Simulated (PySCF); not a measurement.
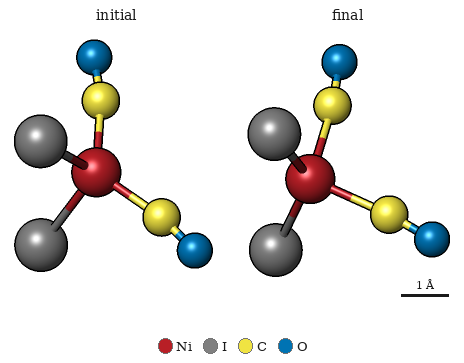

The structure of NiC2O2I2 (multiplicity 3) before (left) and after (right) a relaxation, at one scale.

The picture is a ball-and-stick view, seen from a free direction.

The start comes from GFN2-xTB.

The calculation used PySCF 2.14.0, density-fitted response routines, PBE0-D3(BJ)/def2-SVP geometry optimisation, gas phase. 

Q: Summarise the run.

A: The energy falls by 8.04 kcal/mol in 6 geometry steps. The largest force component goes from 1.3 to 0.018 eV/Å. The Ni atom moves most after the best rigid fit: 0.42 Å. Largest moves by element: Ni 0.42 Å, O 0.32 Å, I 0.24 Å, C 0.12 Å. Some distances before and after: C–Ni 1.829 → 1.937 Å. Among the angles between lasting bonds that change: I–Ni–I 116.6° → 141.1°, C–Ni–C 126.5° → 104.2°, Ni–C–O 168.9° → 173.8°.

Cost: the PBE0-D3(BJ)/def2-SVP geometry optimisation behind this (7 atoms in its input) took 2.2 min of wall time on one thread (processor not recorded).
